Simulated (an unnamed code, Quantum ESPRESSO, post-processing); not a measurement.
# Pb(111), 4 layers, one monolayer of Li on fcc sites: capacitance across a vacuum gap, part 3 of 5

How does the Fermi level of Pb(111), 4 layers, one monolayer of Li on fcc sites move as charge is added against a counter-electrode?

Quantum ESPRESSO 7.5; plane-wave DFT, PBE, GBRV ultrasoft pseudopotentials; geometry by the unnamed code with PAW datasets.

So far. Step 4 (SCF with pw.x: charge -0.0159 e): More iterations help only where the error still falls; otherwise the mixing, the start or the set-up has to change. Step 5 (SCF with pw.x): The run needed 120 iterations to bring the estimated error under 1e-08 Ry.

## (6) SCF with pw.x: charge 0.0159 e

q3.in reads:

```
&control
  prefix = 'q3'
  outdir = './out'
  pseudo_dir = './pseudo'
  calculation = 'scf'
  tprnfor = .true.
/
&system
  ibrav = 0
  nat = 5
  ntyp = 2
  ecutwfc = 40
  ecutrho = 200
  occupations = 'smearing'
  smearing = 'mv'
  degauss = 0.02
  assume_isolated = 'esm'
  esm_bc = 'bc3'
  tot_charge = 0.0159
/
&electrons
  conv_thr = 1e-08
  mixing_beta = 0.4
  electron_maxstep = 120
  mixing_mode = 'local-TF'
  startingpot = 'file'
/
ATOMIC_SPECIES
  Pb  207.2000  pb_pbe_v1.uspp.F.UPF
  Li  6.9400  li_pbe_v1.4.uspp.F.UPF
CELL_PARAMETERS angstrom
  3.50017856689006 0.00000000002887 0.00000000000000
  1.75008928342003 3.03124355672304 0.00000000000000
  0.00000000000000 0.00000000000000 26.57365149750000
ATOMIC_POSITIONS crystal
  Pb  -0.000000000000 -0.000000000000 -0.129587515063
  Pb  0.333333333333 0.333333333333 -0.022041744263
  Pb  0.666666666667 0.666666666667 0.091256653666
  Pb  -0.000000000000 -0.000000000000 0.200225624511
  Li  0.333333333333 0.333333333333 0.285742193331
K_POINTS automatic
  12 12 1 0 0 0
```

Command:

```sh
> cp -r out/q2.save out/q3.save
> OMP_NUM_THREADS=1 mpirun -n 4 pw.x -nk 4 -in q3.in > q3.out
```

Output:

```text
[banner, memory and clock lines left out]
Program PWSCF v.7.5 starts
[...]
Message from routine setup:
[...]
number of electrons       =        58.98
     number of Kohn-Sham states=           35
     kinetic-energy cutoff     =      40.0000  Ry
     charge density cutoff     =     200.0000  Ry
[...]
number of k points=    19  Marzari-Vanderbilt smearing, width (Ry)=  0.0200
[...]
Dense  grid:    90749 G-vectors     FFT dimensions: (  30,  30, 240)
[...]
The initial density is read from file :
[...]
negative rho (up, down):  6.784E-02 0.000E+00
     Starting wfcs are   41 randomized atomic wfcs
[...]
negative rho (up, down):  6.811E-02 0.000E+00
[...]
estimated scf accuracy    <       1.54090758 Ry
[...]
negative rho (up, down):  6.821E-02 0.000E+00
[...]
estimated scf accuracy    <       0.50730773 Ry
[...]
negative rho (up, down):  6.645E-02 0.000E+00
[...]
estimated scf accuracy    <       0.02984561 Ry
[...]
negative rho (up, down):  6.492E-02 0.000E+00
[...]
estimated scf accuracy    <       0.00579728 Ry
[...]
negative rho (up, down):  6.513E-02 0.000E+00
[...]
estimated scf accuracy    <       0.00257175 Ry
[...]
negative rho (up, down):  6.513E-02 0.000E+00
[...]
estimated scf accuracy    <       0.00243265 Ry
[...]
negative rho (up, down):  6.492E-02 0.000E+00
[...]
estimated scf accuracy    <       0.00279308 Ry
[...]
negative rho (up, down):  6.493E-02 0.000E+00
[...]
estimated scf accuracy    <       0.00248716 Ry
[...]
negative rho (up, down):  6.529E-02 0.000E+00
[...]
estimated scf accuracy    <       0.00325148 Ry
[...]
negative rho (up, down):  6.530E-02 0.000E+00
[...]
estimated scf accuracy    <       0.00104858 Ry
[...]
negative rho (up, down):  6.562E-02 0.000E+00
[...]
estimated scf accuracy    <       0.00021885 Ry
[...]
negative rho (up, down):  6.572E-02 0.000E+00
[...]
estimated scf accuracy    <       0.00029563 Ry
[...]
negative rho (up, down):  6.488E-02 0.000E+00
[...]
estimated scf accuracy    <       0.00021778 Ry
[...]
negative rho (up, down):  6.829E-02 0.000E+00
[...]
estimated scf accuracy    <       0.00078618 Ry
[...]
negative rho (up, down):  6.774E-02 0.000E+00
[...]
estimated scf accuracy    <       0.00026226 Ry
[...]
negative rho (up, down):  6.789E-02 0.000E+00
[...]
estimated scf accuracy    <       0.00016355 Ry
[...]
negative rho (up, down):  6.769E-02 0.000E+00
[...]
estimated scf accuracy    <       0.00010474 Ry
[...]
negative rho (up, down):  6.771E-02 0.000E+00
[...]
estimated scf accuracy    <       0.00001300 Ry
[...]
negative rho (up, down):  6.778E-02 0.000E+00
[...]
estimated scf accuracy    <       0.00000611 Ry
[...]
negative rho (up, down):  6.800E-02 0.000E+00
[...]
estimated scf accuracy    <       0.00000252 Ry
[...]
negative rho (up, down):  6.790E-02 0.000E+00
[...]
estimated scf accuracy    <       0.00000233 Ry
[...]
negative rho (up, down):  6.795E-02 0.000E+00
[...]
estimated scf accuracy    <       0.00000032 Ry
[...]
negative rho (up, down):  6.792E-02 0.000E+00
[...]
estimated scf accuracy    <       0.00000067 Ry
[...]
negative rho (up, down):  6.790E-02 0.000E+00
[...]
estimated scf accuracy    <       0.00000021 Ry
[...]
negative rho (up, down):  6.797E-02 0.000E+00
[...]
estimated scf accuracy    <       0.00000006 Ry
[...]
negative rho (up, down):  6.795E-02 0.000E+00
[...]
estimated scf accuracy    <       0.00000006 Ry
[...]
negative rho (up, down):  6.795E-02 0.000E+00
[...]
estimated scf accuracy    <       0.00000004 Ry
[...]
negative rho (up, down):  6.796E-02 0.000E+00
[...]
estimated scf accuracy    <       0.00000001 Ry
[...]
negative rho (up, down):  6.796E-02 0.000E+00
[...]
the Fermi energy is    -4.2614 ev
!    total energy              =    -671.07236643 Ry
     estimated scf accuracy    <          9.0E-09 Ry
     smearing contrib. (-TS)   =       0.00065459 Ry
     internal energy E=F+TS    =    -671.07302102 Ry
[...]
one-electron contribution =  -43674.72099277 Ry
     hartree contribution      =   21846.62511101 Ry
     xc contribution           =    -256.85057575 Ry
     ewald contribution        =   21413.87343649 Ry
     convergence has been achieved in  29 iterations
     negative rho (up, down):  6.796E-02 0.000E+00
[...]
Total force =     0.003784     Total SCF correction =     0.000892
[...]
```

Read from the output:

| Quantity | Value |
| --- | --- |
| Fermi energy | -4.261 eV |
| vacuum line at the lower end of the cell, over the Fermi level | 3.719 eV |
| slope of the potential above | 0.2716 eV/Å |
| vacuum line at the upper end of the cell, over the Fermi level | 4.262 eV |

The electrode's potential over the Fermi level goes from 3.294 to 4.262 eV, the far face's from 3.729 to 3.719 eV.

## (7) Self-consistent run: charge 0.0318 e

q4.in, as its differences from the input of step 6:

```diff
@@ -1,3 +1,3 @@
 &control
-  prefix = 'q3'
+  prefix = 'q4'
   outdir = './out'
@@ -18,3 +18,3 @@
   esm_bc = 'bc3'
-  tot_charge = 0.0159
+  tot_charge = 0.0318
 /
```

Command:

```sh
> cp -r out/q3.save out/q4.save
> OMP_NUM_THREADS=1 mpirun -n 4 pw.x -nk 4 -in q4.in > q4.out
```

Output:

```text
[banner, memory and clock lines left out]
Program PWSCF v.7.5 starts
[...]
Message from routine setup:
[...]
number of electrons       =        58.97
     number of Kohn-Sham states=           35
     kinetic-energy cutoff     =      40.0000  Ry
     charge density cutoff     =     200.0000  Ry
[...]
number of k points=    19  Marzari-Vanderbilt smearing, width (Ry)=  0.0200
[...]
Dense  grid:    90749 G-vectors     FFT dimensions: (  30,  30, 240)
[...]
The initial density is read from file :
[...]
negative rho (up, down):  6.794E-02 0.000E+00
     Starting wfcs are   41 randomized atomic wfcs
[...]
negative rho (up, down):  6.814E-02 0.000E+00
[...]
estimated scf accuracy    <       1.51663211 Ry
[...]
negative rho (up, down):  6.827E-02 0.000E+00
[...]
estimated scf accuracy    <       0.51631362 Ry
[...]
negative rho (up, down):  6.652E-02 0.000E+00
[...]
estimated scf accuracy    <       0.02917041 Ry
[...]
negative rho (up, down):  6.499E-02 0.000E+00
[...]
estimated scf accuracy    <       0.00566389 Ry
[...]
negative rho (up, down):  6.521E-02 0.000E+00
[...]
estimated scf accuracy    <       0.00250565 Ry
[...]
negative rho (up, down):  6.521E-02 0.000E+00
[...]
estimated scf accuracy    <       0.00231668 Ry
[...]
negative rho (up, down):  6.501E-02 0.000E+00
[...]
estimated scf accuracy    <       0.00246959 Ry
[...]
negative rho (up, down):  6.504E-02 0.000E+00
[...]
estimated scf accuracy    <       0.00244966 Ry
[...]
negative rho (up, down):  6.542E-02 0.000E+00
[...]
estimated scf accuracy    <       0.00382345 Ry
[...]
negative rho (up, down):  6.539E-02 0.000E+00
[...]
estimated scf accuracy    <       0.00151234 Ry
[...]
negative rho (up, down):  6.568E-02 0.000E+00
[...]
estimated scf accuracy    <       0.00026370 Ry
[...]
negative rho (up, down):  6.578E-02 0.000E+00
[...]
estimated scf accuracy    <       0.00007088 Ry
[...]
negative rho (up, down):  6.525E-02 0.000E+00
[...]
estimated scf accuracy    <       0.00042502 Ry
[...]
negative rho (up, down):  6.784E-02 0.000E+00
[...]
estimated scf accuracy    <       0.00038408 Ry
[...]
negative rho (up, down):  6.835E-02 0.000E+00
[...]
estimated scf accuracy    <       0.00015989 Ry
[...]
negative rho (up, down):  6.850E-02 0.000E+00
[...]
estimated scf accuracy    <       0.00015636 Ry
[...]
negative rho (up, down):  6.762E-02 0.000E+00
[...]
estimated scf accuracy    <       0.00016649 Ry
[...]
negative rho (up, down):  6.801E-02 0.000E+00
[...]
estimated scf accuracy    <       0.00004994 Ry
[...]
negative rho (up, down):  6.770E-02 0.000E+00
[...]
estimated scf accuracy    <       0.00008442 Ry
[...]
negative rho (up, down):  6.812E-02 0.000E+00
[...]
estimated scf accuracy    <       0.00005636 Ry
[...]
negative rho (up, down):  6.778E-02 0.000E+00
[...]
estimated scf accuracy    <       0.00011818 Ry
[...]
negative rho (up, down):  6.784E-02 0.000E+00
[...]
estimated scf accuracy    <       0.00007844 Ry
[...]
negative rho (up, down):  6.791E-02 0.000E+00
[...]
estimated scf accuracy    <       0.00000728 Ry
[...]
negative rho (up, down):  6.798E-02 0.000E+00
[...]
estimated scf accuracy    <       0.00000227 Ry
[...]
negative rho (up, down):  6.802E-02 0.000E+00
[...]
estimated scf accuracy    <       0.00000096 Ry
[...]
negative rho (up, down):  6.800E-02 0.000E+00
[...]
estimated scf accuracy    <       0.00000041 Ry
[...]
negative rho (up, down):  6.801E-02 0.000E+00
[...]
estimated scf accuracy    <       0.00000016 Ry
[...]
negative rho (up, down):  6.804E-02 0.000E+00
[...]
estimated scf accuracy    <       0.00000006 Ry
[...]
negative rho (up, down):  6.805E-02 0.000E+00
[...]
estimated scf accuracy    <       0.00000002 Ry
[...]
negative rho (up, down):  6.805E-02 0.000E+00
[...]
the Fermi energy is    -5.2663 ev
!    total energy              =    -671.06643299 Ry
     estimated scf accuracy    <          3.6E-09 Ry
     smearing contrib. (-TS)   =       0.00059887 Ry
     internal energy E=F+TS    =    -671.06703186 Ry
[...]
one-electron contribution =  -43670.36050048 Ry
     hartree contribution      =   21842.26677426 Ry
     xc contribution           =    -256.84674213 Ry
     ewald contribution        =   21413.87343649 Ry
     convergence has been achieved in  30 iterations
     negative rho (up, down):  6.805E-02 0.000E+00
[...]
Total force =     0.003808     Total SCF correction =     0.000395
[...]
```

This step gave:

```
Fermi energy                                                   : -5.266 eV
vacuum line at the lower end of the cell, over the Fermi level : 3.720 eV
slope of the potential above                                   : 0.5417 eV/Å
vacuum line at the upper end of the cell, over the Fermi level : 5.266 eV
```

The electrode's potential over the Fermi level goes from 4.262 to 5.266 eV, the far face's from 3.719 to 3.720 eV.

## (8) SCF with pw.x: charge 0.0637 e

q5.in, as its differences from the input of step 7:

```diff
@@ -1,3 +1,3 @@
 &control
-  prefix = 'q4'
+  prefix = 'q5'
   outdir = './out'
@@ -18,3 +18,3 @@
   esm_bc = 'bc3'
-  tot_charge = 0.0318
+  tot_charge = 0.0637
 /
```

Command:

```sh
> cp -r out/q4.save out/q5.save
> OMP_NUM_THREADS=1 mpirun -n 4 pw.x -nk 4 -in q5.in > q5.out
```

Output:

```text
[banner, memory and clock lines left out]
Program PWSCF v.7.5 starts
[...]
Message from routine setup:
[...]
number of electrons       =        58.94
     number of Kohn-Sham states=           35
     kinetic-energy cutoff     =      40.0000  Ry
     charge density cutoff     =     200.0000  Ry
[...]
number of k points=    19  Marzari-Vanderbilt smearing, width (Ry)=  0.0200
[...]
Dense  grid:    90749 G-vectors     FFT dimensions: (  30,  30, 240)
[...]
The initial density is read from file :
[...]
negative rho (up, down):  6.802E-02 0.000E+00
     Starting wfcs are   41 randomized atomic wfcs
[...]
negative rho (up, down):  6.951E-02 0.000E+00
[...]
estimated scf accuracy    <       4.77362783 Ry
[...]
negative rho (up, down):  7.306E-02 0.000E+00
[...]
estimated scf accuracy    <       2.14111904 Ry
[...]
negative rho (up, down):  6.822E-02 0.000E+00
[...]
estimated scf accuracy    <       0.09848255 Ry
[...]
negative rho (up, down):  6.613E-02 0.000E+00
[...]
estimated scf accuracy    <       0.05934380 Ry
[...]
negative rho (up, down):  6.492E-02 0.000E+00
[...]
estimated scf accuracy    <       0.01168956 Ry
[...]
negative rho (up, down):  6.500E-02 0.000E+00
[...]
estimated scf accuracy    <       0.02111911 Ry
[...]
negative rho (up, down):  6.501E-02 0.000E+00
[...]
estimated scf accuracy    <       0.01563436 Ry
[...]
negative rho (up, down):  6.433E-02 0.000E+00
[...]
estimated scf accuracy    <       0.01738846 Ry
[...]
negative rho (up, down):  6.467E-02 0.000E+00
[...]
estimated scf accuracy    <       0.01553510 Ry
[...]
negative rho (up, down):  6.494E-02 0.000E+00
[...]
estimated scf accuracy    <       0.02085569 Ry
[...]
negative rho (up, down):  6.499E-02 0.000E+00
[...]
estimated scf accuracy    <       0.01432483 Ry
[...]
negative rho (up, down):  6.525E-02 0.000E+00
[...]
estimated scf accuracy    <       0.00035857 Ry
[...]
negative rho (up, down):  6.537E-02 0.000E+00
[...]
estimated scf accuracy    <       0.00031732 Ry
[...]
negative rho (up, down):  6.760E-02 0.000E+00
[...]
estimated scf accuracy    <       0.00012402 Ry
[...]
negative rho (up, down):  6.759E-02 0.000E+00
[...]
estimated scf accuracy    <       0.00061331 Ry
[...]
negative rho (up, down):  6.743E-02 0.000E+00
[...]
estimated scf accuracy    <       0.00046288 Ry
[...]
negative rho (up, down):  6.758E-02 0.000E+00
[...]
estimated scf accuracy    <       0.00034528 Ry
[...]
negative rho (up, down):  6.787E-02 0.000E+00
[...]
estimated scf accuracy    <       0.00008038 Ry
[...]
negative rho (up, down):  6.787E-02 0.000E+00
[...]
estimated scf accuracy    <       0.00002587 Ry
[...]
negative rho (up, down):  6.785E-02 0.000E+00
[...]
estimated scf accuracy    <       0.00001121 Ry
[...]
negative rho (up, down):  6.787E-02 0.000E+00
[...]
estimated scf accuracy    <       0.00001107 Ry
[...]
negative rho (up, down):  6.783E-02 0.000E+00
[...]
estimated scf accuracy    <       0.00001179 Ry
[...]
negative rho (up, down):  6.773E-02 0.000E+00
[...]
estimated scf accuracy    <       0.00003064 Ry
[...]
negative rho (up, down):  6.785E-02 0.000E+00
[...]
estimated scf accuracy    <       0.00002672 Ry
[...]
negative rho (up, down):  6.778E-02 0.000E+00
[...]
estimated scf accuracy    <       0.00002677 Ry
[...]
negative rho (up, down):  6.787E-02 0.000E+00
[...]
estimated scf accuracy    <       0.00002532 Ry
[...]
negative rho (up, down):  6.799E-02 0.000E+00
[...]
estimated scf accuracy    <       0.00001299 Ry
[...]
negative rho (up, down):  6.805E-02 0.000E+00
[...]
estimated scf accuracy    <       0.00001112 Ry
[...]
negative rho (up, down):  6.808E-02 0.000E+00
[...]
estimated scf accuracy    <       0.00000480 Ry
[...]
negative rho (up, down):  6.817E-02 0.000E+00
[...]
estimated scf accuracy    <       0.00000275 Ry
[...]
negative rho (up, down):  6.814E-02 0.000E+00
[...]
estimated scf accuracy    <       0.00000068 Ry
[...]
negative rho (up, down):  6.820E-02 0.000E+00
[...]
estimated scf accuracy    <       0.00000038 Ry
[...]
negative rho (up, down):  6.824E-02 0.000E+00
[...]
estimated scf accuracy    <       0.00000010 Ry
[...]
negative rho (up, down):  6.823E-02 0.000E+00
[...]
estimated scf accuracy    <       0.00000004 Ry
[...]
negative rho (up, down):  6.823E-02 0.000E+00
[...]
estimated scf accuracy    <       0.00000002 Ry
[...]
negative rho (up, down):  6.823E-02 0.000E+00
[...]
estimated scf accuracy    <       0.00000002 Ry
[...]
negative rho (up, down):  6.822E-02 0.000E+00
[...]
estimated scf accuracy    <       0.00000001 Ry
[...]
negative rho (up, down):  6.821E-02 0.000E+00
[...]
estimated scf accuracy    <       0.00000001 Ry
[...]
negative rho (up, down):  6.821E-02 0.000E+00
[...]
the Fermi energy is    -7.3736 ev
!    total energy              =    -671.05133769 Ry
     estimated scf accuracy    <          2.2E-09 Ry
     smearing contrib. (-TS)   =       0.00048469 Ry
     internal energy E=F+TS    =    -671.05182237 Ry
[...]
one-electron contribution =  -43661.18192223 Ry
     hartree contribution      =   21833.09543475 Ry
     xc contribution           =    -256.83877138 Ry
     ewald contribution        =   21413.87343649 Ry
     convergence has been achieved in  39 iterations
     negative rho (up, down):  6.821E-02 0.000E+00
[...]
Total force =     0.003835     Total SCF correction =     0.000296
[...]
```

Read from the output:

| Property | Result |
| --- | --- |
| Fermi energy | -7.374 eV |
| vacuum line at the lower end of the cell, over the Fermi level | 3.702 eV |
| slope of the potential above | 1.084 eV/Å |
| vacuum line at the upper end of the cell, over the Fermi level | 7.373 eV |

The electrode's potential over the Fermi level goes from 5.266 to 7.373 eV, the far face's from 3.720 to 3.702 eV.

Gauss's law asks for a slope of 180.95 q/A = 1.086 eV/Å in the gap; the run gives 1.084.

Each curve counts from the Fermi level of its own run.

The potential energy (potential at 0 e) oscillates, so the rows of the table below give means over windows of 2.88 Å about each position, cut where the curve ends. Its maxima inside the range that stand out by 2 % of the span (Å: eV): -2.0: 1.19, 0.9: 1.60, 3.9: 1.46, 6.8: 0.731. Its minima: -3.4: -16.1, -0.6: -16.2, 2.4: -16.3, 5.3: -16.1, 7.6: -1.77.

The runs together. The potential energy by z; means over each step:

| z (Å) | potential at 0 e (eV) | potential at 0.0159 e (eV) | potential at 0.0318 e (eV) | potential at 0.0637 e (eV) |
| --- | --- | --- | --- | --- |
| -11.85 | 3.73 | 3.72 | 3.72 | 3.70 |
| -8.97 | 3.73 | 3.72 | 3.72 | 3.70 |
| -6.09 | 3.35 | 3.35 | 3.35 | 3.33 |
| -3.21 | -6.47 | -6.47 | -6.47 | -6.48 |
| -0.33 | -6.46 | -6.47 | -6.47 | -6.47 |
| 2.55 | -6.51 | -6.51 | -6.51 | -6.52 |
| 5.43 | -6.49 | -6.49 | -6.49 | -6.49 |
| 8.31 | 0.611 | 0.598 | 0.586 | 0.571 |
| 11.19 | 3.24 | 3.65 | 4.10 | 5.08 |

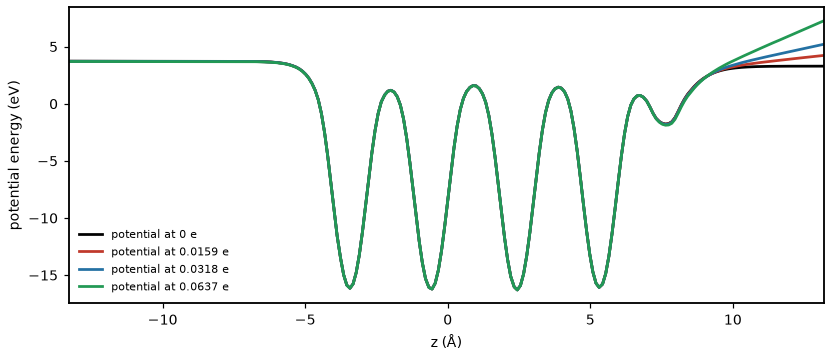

Potential energy, plotted against z.

## (9) Potential against charge, and the capacitance

Numbers from this step:

```
mean capacitance (straight-line fit) : 2.352 μF/cm²
effective gap ε₀/C                   : 3.765 Å
```

The electrode's potential less the Fermi level by charge of the slab:

| charge of the slab (1e13 e/cm²) | electrode's potential less the Fermi level (eV) |
| --- | --- |
| 0.00 | 3.29 |
| 1.50 | 4.26 |
| 3.00 | 5.27 |
| 6.00 | 7.37 |

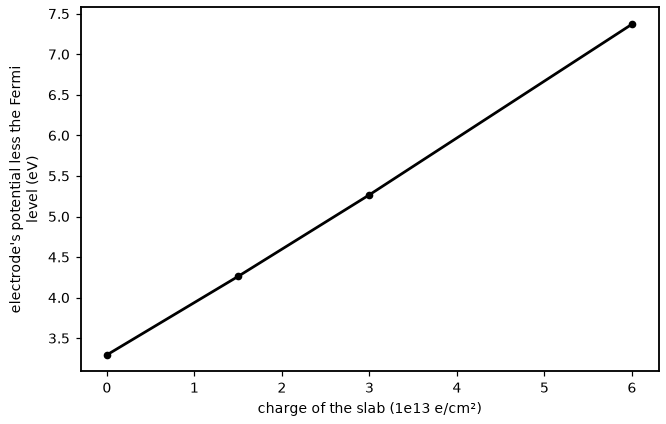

Electrode's potential less the Fermi level, plotted against charge of the slab.

Table of differential capacitance by charge of the slab:

| charge of the slab (1e13 e/cm²) | differential capacitance (μF/cm²) |
| --- | --- |
| 0.75 | 2.48 |
| 2.25 | 2.39 |
| 4.50 | 2.29 |

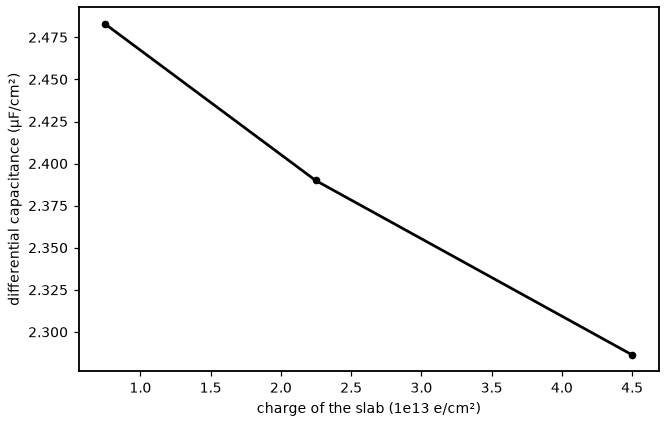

Differential capacitance against charge of the slab.

[end of part 3 of 5]

[Logs are printed without paths, hosts, clocks, repeated set-up lines and the standing remarks that a program may print on its own settings, such as how far it seeks lower states.]

[Hosts, paths, dates, database ids (printed as entryN), source tags and the programs' standing remarks are cut or masked in the printed files.]

[Maps of the electrostatic potential energy from the unnamed code leave out the sawtooth potential of an applied field or a dipole correction, so their vacuum need not be flat; planar profiles and work functions include it.]
